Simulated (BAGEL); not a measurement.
# B3LYP/cc-pVDZ (density fitting with qzvpp-jkfit) run of C2H5PSi (SMILES [SiH3]C1=CP1)

Aim: the energy change on altering one bond length of C2H5PSi at B3LYP/cc-pVDZ (density fitting with qzvpp-jkfit), from 2 runs. 

The results are computed with BAGEL 1.2.2.

## 1. The molecule

The species is C2H5PSi (9 atoms), meant as a singlet with charge 0. SMILES: `[SiH3]C1=CP1`. Geometry: relaxed at GFN2-xTB.

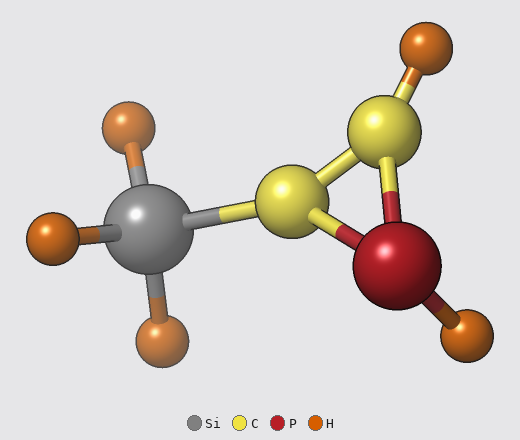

Viewed from a chosen angle; silicon grey, carbon yellow, phosphorus red, hydrogen orange.

## 2. The energy at B3LYP/cc-pVDZ (density fitting with qzvpp-jkfit)

Input file job.json:

```json
{ "bagel": [

{
  "title": "molecule",
  "basis": "cc-pvdz.json",
  "df_basis": "qzvpp-jkfit",
  "angstrom": true,
  "geometry": [
    { "atom": "Si", "xyz": [      -0.082330,       1.204430,      -0.958740 ] },
    { "atom": "C", "xyz": [       0.188920,      -0.282160,       0.137910 ] },
    { "atom": "C", "xyz": [       0.138450,      -1.580360,       0.298580 ] },
    { "atom": "P", "xyz": [       0.766930,      -0.816020,       1.835730 ] },
    { "atom": "H", "xyz": [      -0.615400,       0.723730,      -2.234730 ] },
    { "atom": "H", "xyz": [      -1.043300,       2.077400,      -0.283250 ] },
    { "atom": "H", "xyz": [       1.205470,       1.873880,      -1.134770 ] },
    { "atom": "H", "xyz": [      -0.077210,      -2.517940,      -0.163490 ] },
    { "atom": "H", "xyz": [      -0.481530,      -0.682960,       2.502770 ] }
  ]
},

{ "title": "ks", "xc_func": "b3lyp" },

{ "title": "print", "file": "orbitals.molden", "orbitals": true }

]}
```

The basis set cc-pVDZ is read from a file made from the Basis Set Exchange's data (not shown).

On the command line:

```
$ BAGEL_NUM_THREADS=1 BAGEL job.json > job.out
```

The program printed:

```text
* using 1 threads per process

  ===============================================================
  ===============================================================

  *** Geometry ***

  { "atom" : "Si", "xyz" : [     -0.155581,      2.276043,     -1.811756 ] },
  { "atom" : "C", "xyz" : [      0.357007,     -0.533205,      0.260612 ] },
  { "atom" : "C", "xyz" : [      0.261633,     -2.986448,      0.564234 ] },
  { "atom" : "P", "xyz" : [      1.449288,     -1.542054,      3.469027 ] },
  { "atom" : "H", "xyz" : [     -1.162937,      1.367651,     -4.223028 ] },
  { "atom" : "H", "xyz" : [     -1.971551,      3.925717,     -0.535265 ] },
  { "atom" : "H", "xyz" : [      2.278008,      3.541120,     -2.144405 ] },
  { "atom" : "H", "xyz" : [     -0.145906,     -4.758217,     -0.308951 ] },
  { "atom" : "H", "xyz" : [     -0.909960,     -1.290607,      4.729550 ] },

  Number of auxiliary basis functions:      496

  Since a DF basis is specified, we compute 2- and 3-index integrals:
    o Being stored without compression. Storage requirement is 0.031 GB

  Number of basis functions:       89
  Number of electrons      :       46

    * METHOD: MOLECULE                             0.25

  *** Kohn-Sham DFT ***

    * Removing 16128 points whose weight is below 1.00e-10
    * Grid points: 118026

  === Nuclear Repulsion ===
   183.3534473122

       - DIIS with orbital gradients will be used.

  === KS iteration (b3lyp / cc-pvdz.json) ===
      0       -680.50600693          0.09019204           0.45
      1       -666.79014121          0.10811015           0.42
      2       -607.18902214          0.14405393           0.42
      3       -703.19780371          0.06699877           0.42
      4       -709.26398605          0.03228860           0.42
      5       -709.49873652          0.02773480           0.42
      6       -710.00001971          0.00518179           0.42
      7       -710.01236309          0.00230220           0.42
      8       -710.01509027          0.00155202           0.42
      9       -710.01682196          0.00031379           0.42
     10       -710.01688673          0.00005983           0.42
     11       -710.01688812          0.00003503           0.42
     12       -710.01688887          0.00000311           0.42
     13       -710.01688887          0.00000250           0.42
     14       -710.01688887          0.00000071           0.42
     15       -710.01688887          0.00000011           0.42
     16       -710.01688887          0.00000002           0.42
     17       -710.01688887          0.00000001           0.42
     18       -710.01688887          0.00000000           0.42
    * SCF iteration converged.

    * Permanent dipole moment:
           (    0.312890,     0.023537,     0.436622) a.u.

    * METHOD: KS                                   8.66

    * METHOD: PRINT                                0.01

  ===============================================================
```

Run time: 9.3 s. Hardware: 1 thread of Arm Neoverse V2, shared host; peak memory 0.49 GiB.

## 3. The distorted shape at the same level

Input file input.json:

```json
{ "bagel" : [

{
  "title" : "molecule",
  "basis" : "cc-pvdz.json",
  "df_basis" : "qzvpp-jkfit",
  "angstrom" : true,
  "geometry" : [
    { "atom" : "Si", "xyz" : [      -0.002382,       1.276523,      -0.767373 ] },
    { "atom" : "C", "xyz" : [       0.268868,      -0.210067,       0.329277 ] },
    { "atom" : "C", "xyz" : [       0.218398,      -1.508267,       0.489947 ] },
    { "atom" : "P", "xyz" : [       0.846878,      -0.743927,       2.027097 ] },
    { "atom" : "H", "xyz" : [      -0.615400,       0.723730,      -2.234730 ] },
    { "atom" : "H", "xyz" : [      -0.963352,       2.149493,      -0.091883 ] },
    { "atom" : "H", "xyz" : [       1.285418,       1.945973,      -0.943403 ] },
    { "atom" : "H", "xyz" : [       0.002738,      -2.445847,       0.027877 ] },
    { "atom" : "H", "xyz" : [      -0.401582,      -0.610867,       2.694137 ] }
  ]
},

{ "title" : "ks", "xc_func" : "b3lyp" },

{ "title" : "print", "file" : "orbitals.molden", "orbitals" : true }

]}
```

The basis set cc-pVDZ is read from a file made from the Basis Set Exchange's data (not shown).

On the command line:

```
$ BAGEL_NUM_THREADS=1 BAGEL input.json > input.out
```

The program printed:

```text
* using 1 threads per process

  ===============================================================
  ===============================================================

  *** Geometry ***

  { "atom" : "Si", "xyz" : [     -0.004501,      2.412279,     -1.450125 ] },
  { "atom" : "C", "xyz" : [      0.508087,     -0.396969,      0.622243 ] },
  { "atom" : "C", "xyz" : [      0.412712,     -2.850212,      0.925866 ] },
  { "atom" : "P", "xyz" : [      1.600367,     -1.405818,      3.830658 ] },
  { "atom" : "H", "xyz" : [     -1.162937,      1.367651,     -4.223028 ] },
  { "atom" : "H", "xyz" : [     -1.820471,      4.061953,     -0.173634 ] },
  { "atom" : "H", "xyz" : [      2.429088,      3.677356,     -1.782773 ] },
  { "atom" : "H", "xyz" : [      0.005174,     -4.621981,      0.052680 ] },
  { "atom" : "H", "xyz" : [     -0.758880,     -1.154371,      5.091181 ] },

  Number of auxiliary basis functions:      496

  Since a DF basis is specified, we compute 2- and 3-index integrals:
    o Being stored without compression. Storage requirement is 0.031 GB

  Number of basis functions:       89
  Number of electrons      :       46

    * METHOD: MOLECULE                             0.24

  *** Kohn-Sham DFT ***

    * Removing 15945 points whose weight is below 1.00e-10
    * Grid points: 118209

  === Nuclear Repulsion ===
   182.4961390956

       - DIIS with orbital gradients will be used.

  === KS iteration (b3lyp / cc-pvdz.json) ===
      0       -680.62272449          0.08961173           0.44
      1       -667.06512614          0.10679052           0.42
      2       -607.64075995          0.14295919           0.43
      3       -703.10132791          0.06572198           0.42
      4       -709.21668457          0.03315825           0.42
      5       -709.51555898          0.02710717           0.42
      6       -709.99467856          0.00483749           0.42
      7       -710.00398334          0.00234865           0.42
      8       -710.00755249          0.00115669           0.42
      9       -710.00852347          0.00028774           0.42
     10       -710.00857889          0.00007321           0.42
     11       -710.00858131          0.00002853           0.42
     12       -710.00858178          0.00001456           0.41
     13       -710.00858188          0.00000430           0.42
     14       -710.00858189          0.00000257           0.42
     15       -710.00858190          0.00000037           0.42
     16       -710.00858190          0.00000018           0.42
     17       -710.00858190          0.00000007           0.42
     18       -710.00858190          0.00000002           0.42
     19       -710.00858190          0.00000002           0.42
     20       -710.00858190          0.00000000           0.42
    * SCF iteration converged.

    * Permanent dipole moment:
           (    0.263071,     0.019112,     0.301860) a.u.

    * METHOD: KS                                   9.48

    * METHOD: PRINT                                0.01

  ===============================================================
```

Run time: 9.9 s. Hardware: 1 thread of Arm Neoverse V2, shared host; peak memory 0.49 GiB.

## 4. Summary of results

Level: B3LYP/cc-pVDZ (density fitting with qzvpp-jkfit).

| quantity | value |
| --- | --- |
| first shape: total energy | -710.01689 Eh |
| first shape: dipole moment | 1.37 D |
| first shape: HOMO energy | -6.50 eV |
| first shape: LUMO energy | -0.78 eV |
| first shape: HOMO–LUMO gap | 5.72 eV |
| distorted shape: total energy | -710.00858 Eh |
| distorted shape: dipole moment | 1.02 D |
| distorted shape: HOMO energy | -6.55 eV |
| distorted shape: LUMO energy | -0.83 eV |
| distorted shape: HOMO–LUMO gap | 5.72 eV |
| energy change with the Si1–H5 bond stretched from 1.464 to 1.684 Å | 0.226 eV |

In words: With the Si1–H5 bond stretched from 1.464 to 1.684 Å the energy rises by 0.23 eV (21.8 kJ/mol). The first shape isn't relaxed at this level, so the change isn't measured from a minimum.
